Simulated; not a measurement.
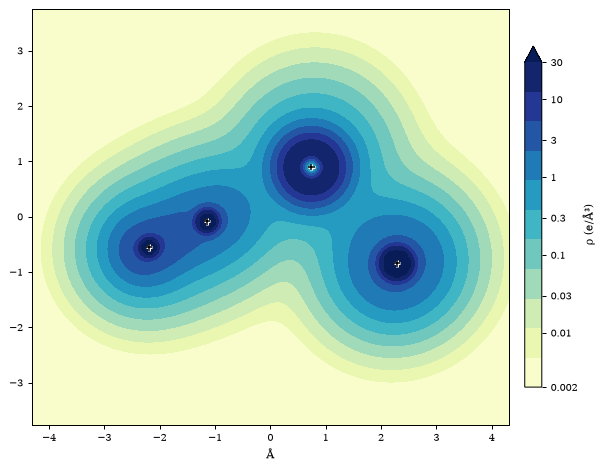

The electron density on a plane through atoms (crosses mark nuclei in the plane).

These are results of UKS PBE0-D4/def2-TZVPP, not measurements.

Candidates:
A. CH3F2OSi (SMILES [CH2][Si](O)(F)F) (doublet)
B. CHClNSn (SMILES N#[C][SnH][Cl]) (doublet)

Which system is this?

Answer. Candidate B: CHClNSn on the plane of atoms C2, Sn3 and Cl4, which holds N, C, Sn and Cl. C–N (1.15 Å): the density is about 3.7 e/Å³ at the midpoint. C–Sn (2.12 Å): the density is about 0.69 e/Å³ at the midpoint.

Cost: of two timed runs behind this (PBE0-D4/def2-TZVPP single point), the shorter took 2.4 s of wall time and the longer 3.2 s, on 4 threads of Arm Neoverse V2. Shared hosts; development build.
